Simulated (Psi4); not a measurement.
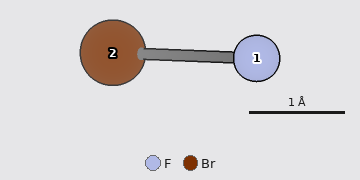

*The starting structure (ball-and-stick view, seen at a tilt; atoms are numbered from 1 in the order of the input).*

# Geometry relaxation, with input and output: BrF (part 1 of 2)

The run: geometry relaxation of BrF (bromine fluoride). Method and program: BP86/def2-SVP, RKS (Psi4 1.11).

The geometry comes from this level: GFN2-xTB.

Input (calc.in):
```
memory 1600 mb

molecule m {
  0 1
  F      0.00000000     0.00000000     0.00000000
  Br     0.00000000     0.00000000     3.40139364
  units bohr
  symmetry c1
}

set globals {
  basis                def2-SVP
  puream               true
  scf_type             pk
  dft_radial_points    99
  dft_spherical_points 590
  g_convergence        gau_tight
  geom_maxiter         50
}

e = optimize("bp86")
```

Hardware: 1 thread of Intel Xeon (Sapphire Rapids), 16 GiB of memory available, shared host.

Launch command:
```bash
psi4 calc.in calc.out -n 1
```

The program's output:
```
Psi4 1.11 release

gradient() will perform analytic gradient computation.

   => Loading Basis Set <=

    Name: DEF2-SVP
    Role: ORBITAL
    Keyword: BASIS

         ---------------------------------------------------------
                                   SCF
                              RKS Reference
                        1 Threads,   1525 MiB Core
         ---------------------------------------------------------

  ==> Geometry <==

    Molecular point group: c1
    Full point group: C_inf_v

    Geometry (in Bohr), charge = 0, multiplicity = 1:

       Center              X                  Y                   Z               Mass
    ------------   -----------------  -----------------  -----------------  -----------------
         F            0.000000000000     0.000000000000    -2.741434503447    18.998403162730
         BR           0.000000000000     0.000000000000     0.659959136553    78.918337600000

  Running in c1 symmetry.

  Rotational constants: A = ************  B =      0.33981  C =      0.33981 [cm^-1]
  Rotational constants: A = ************  B =  10187.39310  C =  10187.39310 [MHz]
  Nuclear repulsion =   92.609098898650259

  Charge       = 0
  Multiplicity = 1
  Electrons    = 44
  Nalpha       = 22
  Nbeta        = 22

  ==> Algorithm <==

  SCF Algorithm Type is PK.
  DIIS enabled.
  MOM disabled.
  Fractional occupation disabled.
  Guess Type is SAD.
  Energy threshold   = 1.00e-08
  Density threshold  = 1.00e-08
  Integral threshold = 1.00e-12

  ==> Primary Basis <==

  Basis Set: DEF2-SVP
    Blend: DEF2-SVP
    Number of shells: 18
    Number of basis functions: 46
    Number of Cartesian functions: 50
    Spherical Harmonics?: true
    Max angular momentum: 2

  ==> DFT Potential <==

   => LibXC <=

    Version 7.1.2

   => Composite Functional: BP86 <=

    BP86 GGA Exchange-Correlation Functional

    Deriv               =              1
    GGA                 =           TRUE
    Meta                =          FALSE

    Exchange Hybrid     =          FALSE
    MP2 Hybrid          =          FALSE

   => Exchange Functionals <=

    1.0000     XC_GGA_X_B88

   => Correlation Functionals <=

    1.0000     XC_GGA_C_P86

   => LibXC Density Thresholds  <==

    XC_GGA_C_P86:  1.00E-15
    XC_GGA_X_B88:  1.00E-15

   => Molecular Quadrature <=

    Radial Scheme          =       TREUTLER
    Pruning Scheme         =           NONE
    Nuclear Scheme         =       TREUTLER

    Blocking Scheme        =         OCTREE
    BS radius alpha        =              1
    Pruning alpha          =              1
    Radial Points          =             99
    Spherical Points       =            590
    Total Points           =         107139
    Total Blocks           =            868
    Max Points             =            256
    Max Functions          =             46
    Weights Tolerance      =       1.00E-15

  ==> Integral Setup <==

  Using in-core PK algorithm.
   Calculation information:
      Number of atoms:                   2
      Number of AO shells:              18
      Number of primitives:             42
      Number of atomic orbitals:        50
      Number of basis functions:        46

      Integral cutoff                 1.00e-12
      Number of threads:                 1

  Performing in-core PK
  Using 1169642 doubles for integral storage.
  We computed 13997 shell quartets total.
  Whereas there are 14706 unique shell quartets.

  ==> DiskJK: Disk-Based J/K Matrices <==

    J tasked:                  Yes
    K tasked:                   No
    wK tasked:                  No
    Memory [MiB]:             1028
    Schwarz Cutoff:          1E-12

  Cached 100.0% of DFT collocation blocks in 0.113 [GiB].

  Minimum eigenvalue in the overlap matrix is 4.9245138728E-02.
  Reciprocal condition number of the overlap matrix is 1.7893859048E-02.
    Using symmetric orthogonalization.

  ==> Pre-Iterations <==

  SCF Guess: Superposition of Atomic Densities via on-the-fly atomic UHF (no occupation information).

   -------------------------
    Irrep   Nso     Nmo
   -------------------------
     A         46      46
   -------------------------
    Total      46      46
   -------------------------

  ==> Iterations <==

                        Total Energy        Delta E     RMS |[F,P]|

   @RKS iter SAD: -2672.25672028754934   -2.67226e+03   0.00000e+00
   @RKS iter   1: -2673.52981374591218   -1.27309e+00   3.00634e-02 DIIS/ADIIS
   @RKS iter   2: -2673.55827525531322   -2.84615e-02   2.93255e-02 DIIS/ADIIS
   @RKS iter   3: -2673.80927331302382   -2.50998e-01   1.12019e-03 DIIS/ADIIS
   @RKS iter   4: -2673.80906504947279    2.08264e-04   1.29689e-03 DIIS/ADIIS
   @RKS iter   5: -2673.81035217269027   -1.28712e-03   3.21656e-04 DIIS/ADIIS
   @RKS iter   6: -2673.81043845079148   -8.62781e-05   4.61564e-05 DIIS
   @RKS iter   7: -2673.81044135314914   -2.90236e-06   4.50562e-06 DIIS
   @RKS iter   8: -2673.81044137508661   -2.19375e-08   1.40036e-07 DIIS
   @RKS iter   9: -2673.81044137510889   -2.22826e-11   2.29720e-08 DIIS
   @RKS iter  10: -2673.81044137510935   -4.54747e-13   1.56836e-09 DIIS
  Energy and wave function converged.

  ==> Post-Iterations <==

   Electrons on quadrature grid:
      Ntotal   =   43.9999995606 ; deviation = -4.394e-07

    Orbital Energies [Eh]
    ---------------------

    Doubly Occupied:

       1A   -481.142996     2A    -61.868234     3A    -55.801470
       4A    -55.793617     5A    -55.793617     6A    -24.311289
       7A     -8.472104     8A     -6.362020     9A     -6.336492
      10A     -6.336492    11A     -2.562050    12A     -2.555595
      13A     -2.555595    14A     -2.536948    15A     -2.536947
      16A     -1.073809    17A     -0.726476    18A     -0.454938
      19A     -0.384013    20A     -0.384013    21A     -0.267667
      22A     -0.267667

    Virtual:

      23A     -0.170609    24A      0.239968    25A      0.430455
      26A      0.430455    27A      0.447791    28A      0.447791
      29A      0.464893    30A      0.544984    31A      0.544984
      32A      0.642310    33A      1.090531    34A      1.138260
      35A      1.138260    36A      1.564096    37A      2.897860
      38A      2.897860    39A      2.962000    40A      2.962002
      41A      3.077696    42A      3.253573    43A      3.253573
      44A      3.358547    45A      3.358547    46A      3.518394

    Final Occupation by Irrep:
              A
    DOCC [    22 ]
    NA   [    22 ]
    NB   [    22 ]

  @RKS Final Energy: -2673.81044137510935

   => Energetics <=

    Nuclear Repulsion Energy =             92.6090988986502595
    One-Electron Energy =               -3904.2275377470737112
    Two-Electron Energy =                1239.8188183765651047
    DFT Exchange-Correlation Energy =    -102.0108209032510302
    Empirical Dispersion Energy =           0.0000000000000000
    VV10 Nonlocal Energy =                  0.0000000000000000
    Total Energy =                      -2673.8104413751093489

Computation Completed

Properties will be evaluated at   0.000000,   0.000000,   0.000000 [a0]

Properties computed using the SCF density matrix

 Multipole Moments:

 ------------------------------------------------------------------------------------
     Multipole            Electronic (a.u.)      Nuclear  (a.u.)        Total (a.u.)
 ------------------------------------------------------------------------------------

 L = 1.  Multiply by 2.5417464519 to convert [e a0] to [Debye]
 Dipole X            :         -0.0000000            0.0000000           -0.0000000
 Dipole Y            :         -0.0000000            0.0000000           -0.0000000
 Dipole Z            :          2.1556580           -1.5743408            0.5813172
 Magnitude           :                                                    0.5813172

 ------------------------------------------------------------------------------------

	total time  =          2 seconds =       0.03 minutes

         ------------------------------------------------------------
                                   SCF GRAD
         ------------------------------------------------------------

  ==> Geometry <==

    Molecular point group: c1
    Full point group: C_inf_v

    Geometry (in Bohr), charge = 0, multiplicity = 1:

       Center              X                  Y                   Z               Mass
    ------------   -----------------  -----------------  -----------------  -----------------
         F            0.000000000000     0.000000000000    -2.741434503447    18.998403162730
         BR           0.000000000000     0.000000000000     0.659959136553    78.918337600000

  Nuclear repulsion =   92.609098898650259

  ==> Basis Set <==

  Basis Set: DEF2-SVP
    Blend: DEF2-SVP
    Number of shells: 18
    Number of basis functions: 46
    Number of Cartesian functions: 50
    Spherical Harmonics?: true
    Max angular momentum: 2

  ==> DirectJKGrad: Integral-Direct SCF Gradients <==

    Gradient:                    1
    J tasked:                  Yes
    K tasked:                   No
    wK tasked:                  No
    Integrals threads:           1
    Schwarz Cutoff:          1E-12

   => Molecular Quadrature <=

    Radial Scheme          =       TREUTLER
    Pruning Scheme         =           NONE
    Nuclear Scheme         =       TREUTLER

    Blocking Scheme        =         OCTREE
    BS radius alpha        =              1
    Pruning alpha          =              1
    Radial Points          =             99
    Spherical Points       =            590
    Total Points           =         107139
    Total Blocks           =            868
    Max Points             =            256
    Max Functions          =             46
    Weights Tolerance      =       1.00E-15

  -Total Gradient:
     Atom            X                  Y                   Z
    ------   -----------------  -----------------  -----------------
       1       -0.000000000000     0.000000000000     0.001735803604
       2        0.000000000000    -0.000000000000    -0.001730369902

	total time  =          0 seconds =       0.00 minutes

    			-----------------------------------------

    			 OPTKING 3.0: for geometry optimizations

    			        with contributions from

    			-----------------------------------------

	                            ===> Fragment 1 <==

	 Z (Atomic Numbers)          Masses                          Geom
	       9.000000            18.998403          0.00000000  0.00000000 -2.74143450
	      35.000000            78.918338          0.00000000  0.00000000  0.65995914

	 - Coordinate -           - BOHR/RAD -       - ANG/DEG -
	 R(1,2)           =         3.401394           1.799940

	        --- Internal Coordinate Step in ANG or DEG, aJ/ANG or AJ/DEG ---
	-------------------------------------------------------------------------------
	           Coordinate      Previous         Force          Change          New
	           ----------      --------        ------          ------        ------
	               R(1,2)       1.79994        0.01428        0.00351       1.80345
	-------------------------------------------------------------------------------

	                                 ==> Convergence Check <==

	Measures of convergence in internal coordinates in au.

	Criteria marked as inactive (o), active & met (*), and active & unmet ( ).

	----------------------------------------------------------------------------------------------~
	   Step    Total Energy     Delta E     Max Force     RMS Force      Max Disp      RMS Disp   ~
	----------------------------------------------------------------------------------------------~
	  Convergence Criteria              o    1.50e-05 *    1.00e-05 *    6.00e-05 *    4.00e-05 *~
	----------------------------------------------------------------------------------------------~
	     1   -2673.81044138   -2.67e+03 o    1.73e-03      1.73e-03      6.63e-03      6.63e-03    ~
	----------------------------------------------------------------------------------------------

Next Geometry in Ang
	Fragment 1 (Ang)

	    F   0.0000000000   0.0000000000  -1.4524600654
	   Br   0.0000000000   0.0000000000   0.3509907366

    Structure for next step:
    Molecular point group: c1
    Full point group: C_inf_v

    Geometry (in Bohr), charge = 0, multiplicity = 1:

    F            0.000000000000     0.000000000000    -2.746781702248
    BR           0.000000000000     0.000000000000     0.661246394264

gradient() will perform analytic gradient computation.

  ==> Geometry <==

    Molecular point group: c1
    Full point group: C_inf_v

    Geometry (in Bohr), charge = 0, multiplicity = 1:

       Center              X                  Y                   Z               Mass
    ------------   -----------------  -----------------  -----------------  -----------------
         F            0.000000000000     0.000000000000    -2.746781702248    18.998403162730
         BR           0.000000000000     0.000000000000     0.661246394264    78.918337600000

  Running in c1 symmetry.

  Rotational constants: A = ************  B =      0.33849  C =      0.33849 [cm^-1]
  Rotational constants: A = ************  B =  10147.76782  C =  10147.76782 [MHz]
  Nuclear repulsion =   92.428815455597814

  Charge       = 0
  Multiplicity = 1
  Electrons    = 44
  Nalpha       = 22
  Nbeta        = 22

  ==> Algorithm <==

  SCF Algorithm Type is PK.
  DIIS enabled.
  MOM disabled.
  Fractional occupation disabled.
  Guess Type is READ.
  Energy threshold   = 1.00e-08
  Density threshold  = 1.00e-08
  Integral threshold = 1.00e-12

   => Molecular Quadrature <=

    Radial Scheme          =       TREUTLER
    Pruning Scheme         =           NONE
    Nuclear Scheme         =       TREUTLER

    Blocking Scheme        =         OCTREE
    BS radius alpha        =              1
    Pruning alpha          =              1
    Radial Points          =             99
    Spherical Points       =            590
    Total Points           =         107139
    Total Blocks           =            865
    Max Points             =            256
    Max Functions          =             46
    Weights Tolerance      =       1.00E-15

   => Loading Basis Set <=

    Name: DEF2-SVP
    Role: ORBITAL
    Keyword: BASIS

  Reading orbitals from file scr/calc.m.4665.180.npy, no projection.

  ==> Integral Setup <==

  Using in-core PK algorithm.
   Calculation information:
      Number of atoms:                   2
      Number of AO shells:              18
      Number of primitives:             42
      Number of atomic orbitals:        50
      Number of basis functions:        46

      Integral cutoff                 1.00e-12
      Number of threads:                 1

  Performing in-core PK
  Using 1169642 doubles for integral storage.
  We computed 13995 shell quartets total.
  Whereas there are 14706 unique shell quartets.

  ==> DiskJK: Disk-Based J/K Matrices <==

    J tasked:                  Yes
    K tasked:                   No
    wK tasked:                  No
    Memory [MiB]:             1028
    Schwarz Cutoff:          1E-12

  Cached 100.0% of DFT collocation blocks in 0.113 [GiB].
```

Run time: the Psi4 run behind this (2 atoms in its input) took 7.8 s (wall time) on one thread of Intel Xeon Platinum 8488C (Sapphire Rapids). The machine was shared with other jobs, which can slow a run.
